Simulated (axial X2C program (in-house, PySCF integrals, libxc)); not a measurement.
## Relativistic diatomic calculation, with input and output: RaSi

System: RaSi, single determinant with M_S = 1 and |Λ| = 0.
Method: LDA, spin-free X2C-1e, Ra dyall-cv3z, Si dyall-v3z (cores contracted) (axial X2C program (in-house, PySCF integrals, libxc)).

### Results in brief

- outcome: converged
- bond length rₑ: 3.088 Å
- ωₑ: 211.3 cm⁻¹
- energy at the minimum: −25256.34605 hartree
- depth below the fragments: 1.91 eV
- largest ⟨S²⟩ along the curve: 2.26
- hardware: 1 thread of Arm Neoverse V1, 24 GiB of memory available, shared host
- wall time: 5 s
- peak memory: 0.98 GiB

### Notes

⟨S²⟩ reaches 2.26 where a pure state of this multiplicity has 2.00, so the determinant is spin-contaminated.

### Input
```
{"zs": [88, 14], "q": 0, "bas": ["dyall-cv3z", "dyall-v3z"], "levels": ["PBE0", "HF", "LDA"], "cc": true, "r0": 3.17, "thr": -2.0, "nmax": 90, "npts": 10, "nst": 2, "ntry": 6}
```

The line is the task of a batch: nuclear charges, charge, bases, the levels to run, a first guess of the distance and further settings. This report covers LDA without spin-orbit coupling. The log is that of the reference distance 3.145 Å.

Launched within a batch (the task file carries these settings):
```bash
python <driver script> task.json out
```

### The program's output
```
spin-free X2C-1e  LDA
basis functions 225  fitting functions 1237  grid points 5085
iter        total energy     max residual
   1     -25256.321411936     3.32e+00
   2     -25256.343690274     3.42e-02
   3     -25256.344714890     1.43e-01
   4     -25256.345264022     4.85e-02
   5     -25256.345635179     5.87e-02
   6     -25256.345769450     4.27e-02
   7     -25256.345806454     8.67e-03
   8     -25256.345818427     7.18e-03
   9     -25256.345820282     1.73e-03
  10     -25256.345820531     3.61e-04
  11     -25256.345820543     1.16e-04
  12     -25256.345820544     1.53e-05
converged
one-electron -34807.37892301  Coulomb 9796.81195239  exact exchange 0.00000000  xc functional -453.07497833  nuclear repulsion 207.29612841
```

### The points of the curve

```
R (Å)    E (hartree)  dipole (D; origin at the first atom, positive when the second is positive)  highest filled (eV)  lowest empty (eV)
2.736  −25256.332420                                                                       −4.22                −3.37              −3.00
2.862  −25256.341137                                                                       −4.69                −3.45              −2.84
2.956  −25256.344536                                                                       −5.00                −3.50              −2.74
3.051  −25256.345935                                                                       −5.27                −3.56              −2.77
3.145  −25256.345821                                                                       −5.50                −3.61              −2.81
3.255  −25256.344293                                                                       −5.75                −3.66              −2.85
3.365  −25256.341723                                                                       −5.97                −3.63              −2.89
3.507  −25256.337464                                                                       −6.21                −3.56              −2.95
3.680  −25256.331540                                                                       −6.47                −3.50              −3.02
3.931  −25256.322699                                                                       −6.75                −3.44              −3.12
```

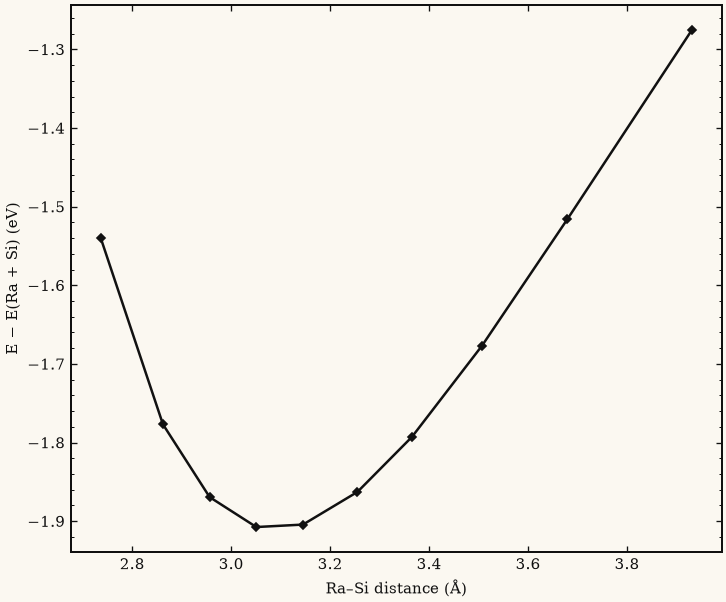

Fig. 1: Energy at 10 bond lengths, for one set of occupations held fixed; the line joins the points. A polynomial of degree 6 through 9 points gives rₑ = 3.088 Å, ωₑ = 211.3 cm⁻¹, ωₑxₑ = 0.76 cm⁻¹ and Bₑ = 0.07099 cm⁻¹. The minimum lies 1.91 eV below Ra + Si, each computed as one determinant at the same level.

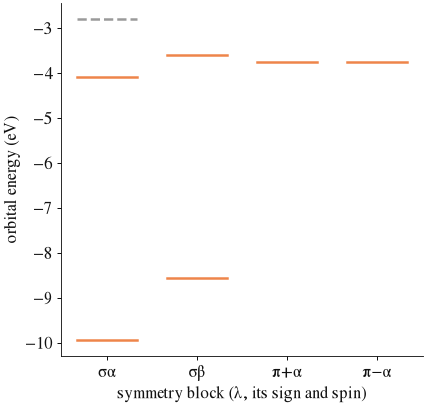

Fig. 2: Orbital energies near the frontier at 3.15 Å, filled (solid) and empty (dashed); a label such as π−α means λ = −1 and α spin. The highest filled orbital (σβ; 63 % Ra s, 28 % Si p) lies at −3.61 eV, the lowest empty one (σα; 55 % Ra s, 23 % Ra d) at −2.81 eV.
